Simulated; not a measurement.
# Simulated STM of Ni(100)-(2x1) missing row, part 3 of 3

Aim: Tersoff-Hamann images and vacuum spectra of Ni(100)-(2x1) missing row.

Plane-wave DFT, PBE, built-in PAW (the session's first sound run).

So far. Step 2 (Relaxation): The work function of the upper face is 4.45 eV. Step 3 (Images and spectra): Over the biases and setpoints the corrugation runs from 0.22 to 0.94 Å.

## 4. Varying the input

Level of this step: plane-wave DFT, PBE, built-in PAW; Tersoff-Hamann images.

A run with a changed input: it repeats the earlier run that gave the images with kpoints.mp_grid.grid from [12, 24, 1] to [3, 6, 1]; its output block differs too.

Contents of input.yaml:

```yaml
crystal:
  lattice:
    - [4.9780317396, 0.0, 0.0]
    - [0.0, 2.4890158698, 0.0]
    - [0.0, 0.0, 22.28]
  atoms:
    - { symbol: Ni, position: [0.25, 0.5, 0.381508079], spin: 0.7 }
    - { symbol: Ni, position: [0.75, 0.5, 0.381508079], spin: 0.7 }
    - { symbol: Ni, position: [0.0, 0.0, 0.460502693], spin: 0.7 }
    - { symbol: Ni, position: [0.5, 0.0, 0.460502693], spin: 0.7 }
    - { symbol: Ni, position: [0.2578713025, 0.5, 0.5394536629], spin: 0.7 }
    - { symbol: Ni, position: [0.7421286975, 0.5, 0.5394536629], spin: 0.7 }
    - { symbol: Ni, position: [0.0, 0.0, 0.6095770691], spin: 0.7 }
magnetization:
  spin_polarized: true
kpoints:
  mp_grid: { grid: [3, 6, 1] }
hamiltonian:
  xc: pbe
scf:
  occupations: { method: fermi_dirac, width: 0.05 }
  convergence: { dr2_threshold: 1.0e-09 }
  n_extra_bands: 17
efield:
  axis: 3
  dipole_correction: true
  ramp_position: 0.97
  ramp_width: 0.06
output:
  band_densities: [{ e_range: [-0.4, 0] }, { e_range: [0, 0.4] }]
  write_potential: true
  write_density: true
  volumetric_format: npy
```

On the command line:

```sh
dft run input.yaml --threads 4 --pin off --max-ram 6144MiB --backend cpu --events-out ev --progress --plain --runs-dir out
```

Numbers of over 12 decimals in the logs are rounded to 6 here.

The program printed:

```text
[...]
Crystal: 7 atoms, lattice volume = 276.058 Å³
Basis set: ecut = 420 eV, 5415 PW (Γ)
Bands: 80, of which v1, the nominal top of the filled ones, is band 63 counted from 1 (62 counted from 0)
Symmetry: 4 space group operations
k-points: 8 of 18
[...]
Starting moments: Σ|m| = 4.9 μB on 7 of 7 sites
[...]
SCF iter   1: F=—  HF=-40867.631698 eV  |F-HF|=—  |Δ(HF+E_count)|=         —  Δρ=3.04e-2 (↑2.45e-2 ↓3.04e-2)  dr2=7.44e0  dr2_m=1.49e0  M=5.948 μB ∫|m|=6.256 μB  β_m=1.00  ethr=3.10e-3  p=0.000 e·Å  D=1.28e-7 V/Å  ΔV_dip=-0.00 eV  dr2_dipole=4.54e-2  V_vac-E_F(+/−)=7.02/7.02 eV  ⟨swp⟩=11.5  Hψ=6912  notcnv=0  defer=34
[...]
SCF iter  19: F=-40874.300717 eV  HF=-40874.300717 eV  |F-HF|=4.15e-10  |Δ(HF+E_count)|=  1.46e-11  Δρ=2.56e-7 (↑7.57e-8 ↓2.56e-7)  dr2=3.38e-10  dr2_m=2.43e-11  M=5.050 μB ∫|m|=5.721 μB  ethr=1.00e-12  p=0.030 e·Å  D=1.99e-2 V/Å  ΔV_dip=-0.44 eV  dr2_dipole=3.37e-11  V_vac-E_F(+/−)=4.44/4.88 eV  ⟨swp⟩=12.8  Hψ=4973  notcnv=0
SCF 1 converged in 19 iterations: F = -40874.300717 eV  dr2 = 3.38e-10
[...]
SCF converged after 19 iterations
Magnetization: 5.0499 μB (65.5250 up, 60.4750 down)
Absolute magnetization: 5.7261 μB (∫|ρ↑−ρ↓|, with the PAW one-centre terms)
[...]
Per-site moments (μB) at R_I (Å): [(0.778977, 1.026719), (0.778977, 1.026719), (0.758204, 1.026719), (0.641372, 1.018448), (0.759664, 0.979425), (0.759664, 0.979425), (0.813331, 0.979425)]
Free energy (F): -40874.300717 eV
[...]
Internal energy: -40874.191408 eV  (E = F + TS)
E sigma→0 (E₀):  -40874.246062 eV
Entropy (-TS):   -0.109310 eV (-15.616 meV/atom)
Fermi energy:    1.686965 eV
Dipole field:    D = 0.019858 V/Å  (p = 0.030295 e·Å, saw-weighted, corrected)
Work function:   Φ+ = 4.4403 eV   Φ− = 4.8827 eV
[...]
--- Band table (eV; the first three rows and the last of 16) ---
  k-point 0 ↑: bands = [... 59 lower, 0.8268, 0.9147, 0.9534, 1.0727, 1.0732, 1.1331, 1.1361, 2.1966, ... 13 higher]
  k-point 1 ↑: bands = [... 59 lower, 0.7417, 0.8367, 0.9446, 1.0079, 1.0710, 1.1925, 1.2939, 3.1924, ... 13 higher]
  k-point 2 ↑: bands = [... 59 lower, 0.9094, 0.9268, 1.0308, 1.0559, 1.1388, 1.2312, 2.5715, 4.4342, ... 13 higher]
  k-point 7 ↓: bands = [... 59 lower, 1.9295, 1.9357, 1.9792, 2.0750, 3.6195, 3.6763, 4.0079, 4.0990, ... 13 higher]
--- Band densities, each state counted as filled ---
  window                                       electrons  max residual (eV)  cut levels
  e_range: [-0.4, 0]                 0.833333 + 4.722222             2.3e-6           0
  e_range: [0, 0.4]                  0.222222 + 4.222222             6.8e-6           0
```

Elapsed: 18 s, on 4 threads of Arm Neoverse V2, shared host; peak memory 0.91 GiB; 69 s of CPU time.

```csv
quantity,this run,earlier run,difference
"work function, upper face (eV)",4.440,4.452,-0.011
"work function, lower face (eV)",4.883,4.907,-0.025
dipole along the normal (e·Å),0.03030,0.03120,-9.0e-4
total moment (μB),5.050,4.961,0.088
decay constant at -0.4 V (Å⁻¹),1.185,1.161,0.024
"corrugation at -0.4 V, setpoint from 3 Å (Å)",1.098,0.9421,0.16
"corrugation at -0.4 V, setpoint from 3 Å, polarised tip (Å)",0.9970,0.8822,0.11
decay constant at +0.4 V (Å⁻¹),1.111,1.122,-0.011
"corrugation at +0.4 V, setpoint from 3 Å (Å)",0.5861,0.7119,-0.13
```

What moves beyond 0.01 in its unit (for the dipole 0.5 % and 5e-5 e·Å, for corrugations under 0.1 Å a tenth of their size): corrugation at -0.4 V, setpoint from 3 Å (+0.156 Å), corrugation at +0.4 V, setpoint from 3 Å (-0.126 Å), corrugation at -0.4 V, setpoint from 3 Å, polarised tip (+0.115 Å), dipole along the normal (-0.000903 e·Å) and total moment (+0.0885 μB), among others.

The change shows in the results, which are not taken further.

## 5. Varying the input: efield.amplitude = -0.05

Another changed input: it repeats the earlier run that gave the images with efield.amplitude to -0.05; its output block differs too.

input.yaml, as its differences from that of step 4:

```diff
@@ -16,3 +16,3 @@
 kpoints:
-  mp_grid: { grid: [3, 6, 1] }
+  mp_grid: { grid: [12, 24, 1] }
 hamiltonian:
@@ -28,2 +28,3 @@
   ramp_width: 0.06
+  amplitude: -0.05
 output:
```

The program printed:

```text
[...]
Crystal: 7 atoms, lattice volume = 276.058 Å³
Basis set: ecut = 420 eV, 5415 PW (Γ)
Bands: 80, of which v1, the nominal top of the filled ones, is band 63 counted from 1 (62 counted from 0)
Symmetry: 4 space group operations
k-points: 91 of 288
[...]
Starting moments: Σ|m| = 4.9 μB on 7 of 7 sites
[...]
SCF iter   1: F=—  HF=-40867.583067 eV  |F-HF|=—  |Δ(HF+E_count)|=         —  Δρ=3.23e-2 (↑2.57e-2 ↓3.23e-2)  dr2=7.33e0  dr2_m=1.70e0  M=6.164 μB ∫|m|=6.456 μB  β_m=1.00  ethr=3.10e-3  p=-0.026 e·Å  D=-1.71e-2 V/Å  ΔV_dip=0.38 eV  dr2_dipole=3.78e-2  V_vac-E_F(+/−)=6.65/7.29 eV  ⟨swp⟩=11.4  Hψ=76504  notcnv=0  defer=411
[...]
SCF iter  19: F=-40874.279657 eV  HF=-40874.279657 eV  |F-HF|=1.09e-10  |Δ(HF+E_count)|=  8.00e-11  Δρ=1.17e-7 (↑4.76e-8 ↓1.17e-7)  dr2=6.15e-11  dr2_m=5.45e-12  M=4.962 μB ∫|m|=5.638 μB  ethr=1.00e-12  p=0.004 e·Å  D=2.46e-3 V/Å  ΔV_dip=-0.05 eV  dr2_dipole=4.01e-12  V_vac-E_F(+/−)=4.12/5.19 eV  ⟨swp⟩=13.2  Hψ=56407  notcnv=0
SCF 1 converged in 19 iterations: F = -40874.279657 eV  dr2 = 6.15e-11
[...]
SCF converged after 19 iterations
Magnetization: 4.9625 μB (65.4812 up, 60.5188 down)
Absolute magnetization: 5.6436 μB (∫|ρ↑−ρ↓|, with the PAW one-centre terms)
[...]
Per-site moments (μB) at R_I (Å): [(0.763721, 1.026719), (0.763721, 1.026719), (0.740426, 1.026719), (0.654904, 1.018448), (0.748072, 0.979425), (0.748072, 0.979425), (0.808787, 0.979425)]
Free energy (F): -40874.279657 eV
[...]
Internal energy: -40874.180008 eV  (E = F + TS)
E sigma→0 (E₀):  -40874.229832 eV
Entropy (-TS):   -0.099649 eV (-14.236 meV/atom)
Fermi energy:    1.687125 eV
Dipole field:    D = 0.002458 V/Å  (p = 0.003751 e·Å, saw-weighted, corrected)
Work function:   not extracted (applied field tilts the vacuum); planar V_es + V_field profile in the machine report
[...]
--- Band table (eV; the first three rows and the last of 182) ---
  k-point 0 ↑: bands = [... 59 lower, 0.8161, 0.9300, 0.9649, 1.0792, 1.0825, 1.1329, 1.1411, 2.1926, ... 13 higher]
  k-point 1 ↑: bands = [... 59 lower, 0.8652, 0.8721, 0.9434, 1.0525, 1.0719, 1.1035, 1.1146, 2.3328, ... 13 higher]
  k-point 2 ↑: bands = [... 59 lower, 0.8387, 0.8449, 0.9181, 0.9867, 1.0278, 1.0732, 1.1386, 2.6077, ... 13 higher]
  k-point 90 ↓: bands = [... 59 lower, 1.9225, 1.9624, 1.9846, 2.0230, 3.8825, 4.0569, 4.1112, 4.1939, ... 13 higher]
--- Band densities, each state counted as filled ---
  window                                       electrons  max residual (eV)  cut levels
  e_range: [-0.4, 0]                 0.600694 + 4.743056             3.9e-6           0
  e_range: [0, 0.4]                  0.454861 + 4.305556             1.1e-5           0
```

Wall time 3.4 min (4 threads); peak memory 3.7 GiB.

Numbers from this step:

* energy at zero smearing: -40874.2298 eV
* total moment: 4.962 μB
* site moments: 0.7637, 0.7637, 0.7404, 0.6549, 0.7481, 0.7481, 0.8088 μB
* dipole along the normal: 0.003751 e·Å
* decay constant at -0.4 V: 1.141 Å⁻¹
* decay constant at +0.4 V: 1.101 Å⁻¹

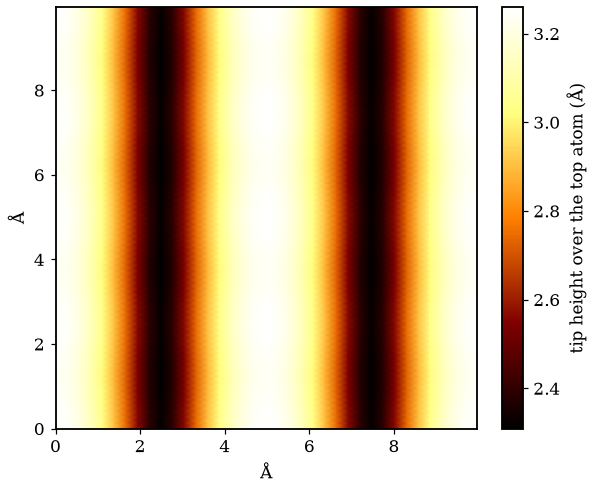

Tip height over the top atom over a1 and a2. Constant current at the density 1.367e-04 e/Å^3, sample bias -0.4 V. The cell is repeated, with its origin at the lower left corner.

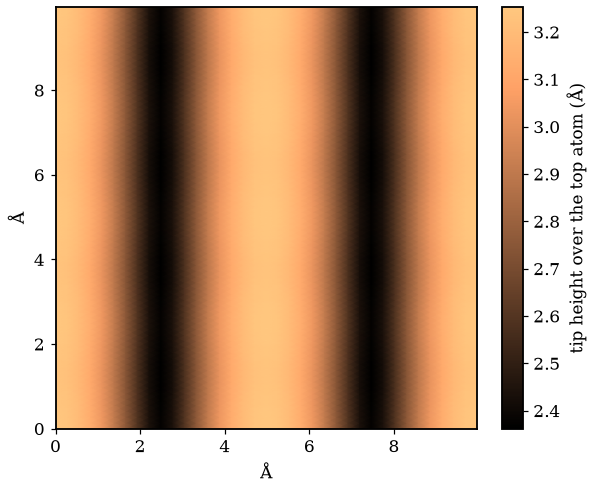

Tip height over the top atom over a1 and a2. Constant current at the density 1.192e-04 e/Å^3, sample bias -0.4 V, tip polarisation 0.4 along the up spin. The cell is repeated, with its origin at the lower left corner.

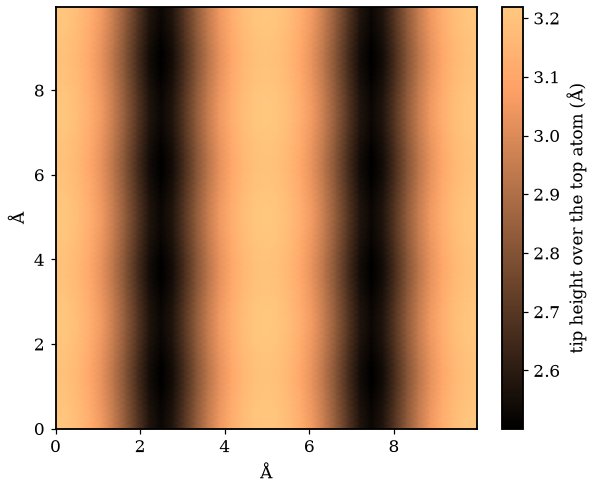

Tip height over the top atom over a1 and a2. Constant current at the density 1.145e-04 e/Å^3, sample bias +0.4 V. The cell is repeated, with its origin at the lower left corner.

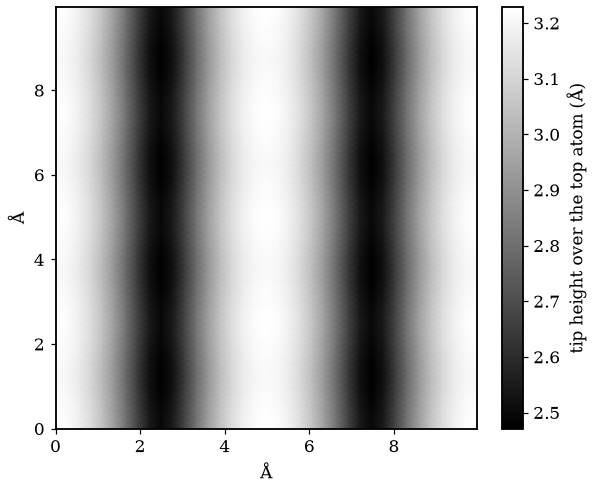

Tip height over the top atom over a1 and a2. Constant current at the density 1.036e-04 e/Å^3, sample bias +0.4 V, tip polarisation 0.4 along the up spin. The cell is repeated, with its origin at the lower left corner.

```csv
quantity,this run,earlier run,difference
dipole along the normal (e·Å),0.003751,0.03120,-0.027
total moment (μB),4.962,4.961,0.0010
decay constant at -0.4 V (Å⁻¹),1.141,1.161,-0.020
"corrugation at -0.4 V, setpoint from 3 Å (Å)",0.9507,0.9421,0.0086
"corrugation at -0.4 V, setpoint from 3 Å, polarised tip (Å)",0.8903,0.8822,0.0080
decay constant at +0.4 V (Å⁻¹),1.101,1.122,-0.021
"corrugation at +0.4 V, setpoint from 3 Å (Å)",0.7177,0.7119,0.0058
```

The applied field differs between the two, so the dipoles differ in any case.

Besides the dipole, what moves beyond 0.01 in its unit (for the dipole 0.5 % and 5e-5 e·Å, for corrugations under 0.1 Å a tenth of their size): decay constant at +0.4 V (-0.0208 Å⁻¹) and decay constant at -0.4 V (-0.0198 Å⁻¹).

## 6. Summary of results

| Property | Result |
| --- | --- |
| work function | 4.45 eV |
| filled states, sample bias -0.05 V, setpoint the mean density at 3 Å | corrugation 0.80 Å, highest over Ni |
| filled states, sample bias -0.05 V, setpoint the mean density at 5 Å | corrugation 0.37 Å, highest over Ni |
| filled states, sample bias -0.4 V, setpoint the mean density at 3 Å | corrugation 0.94 Å, highest over Ni |
| filled states, sample bias -0.4 V, setpoint the mean density at 5 Å | corrugation 0.39 Å, highest over Ni |
| filled states, sample bias -1.2 V, setpoint the mean density at 3 Å | corrugation 0.89 Å, highest over Ni |
| filled states, sample bias -1.2 V, setpoint the mean density at 5 Å | corrugation 0.36 Å, highest 0.8 Å off the nearest upper atom (Ni) |
| empty states, sample bias +0.05 V, setpoint the mean density at 3 Å | corrugation 0.61 Å, highest over Ni |
| empty states, sample bias +0.05 V, setpoint the mean density at 5 Å | corrugation 0.22 Å, highest 1.2 Å off the nearest upper atom (Ni) |
| empty states, sample bias +0.4 V, setpoint the mean density at 3 Å | corrugation 0.71 Å, highest over Ni |
| empty states, sample bias +0.4 V, setpoint the mean density at 5 Å | corrugation 0.29 Å, highest over Ni |
| empty states, sample bias +1.2 V, setpoint the mean density at 3 Å | corrugation 0.77 Å, highest over Ni |
| empty states, sample bias +1.2 V, setpoint the mean density at 5 Å | corrugation 0.29 Å, highest 0.8 Å off the nearest upper atom (Ni) |

The bright spots lie over Ni or, by bias and height, over a point to the side of Ni in the filled states and over Ni or, by bias and height, over a site between the upper atoms or, by bias and height, over a point to the side of Ni in the empty states, with corrugations from 0.22 to 0.94 Å. Between 3 and 5 Å the density falls as exp(−2κz) with κ from 1.03 to 1.20 Å⁻¹, so the current drops by a factor of 7.8 to 11 per ångström. A spin-polarised tip changes the corrugation; over all biases run the largest change is from 0.80 to 0.88 Å. Windows of 0.1 eV or less hold few states of the mesh, so their images are sensitive to sampling. The Tersoff-Hamann model takes an s-wave tip and leaves out forces between tip and sample. The in-plane cell was held at the value typed in, not relaxed. The magnetic order is the one reached from the typed start; other orders were not compared.

[Logs are printed without paths, hosts, clocks, repeated set-up lines and the standing remarks that a program may print on its own settings, such as how far it seeks lower states.]

[Hosts, paths, dates, database ids (printed as entryN), source tags and the programs' standing remarks are cut or masked in the printed files.]
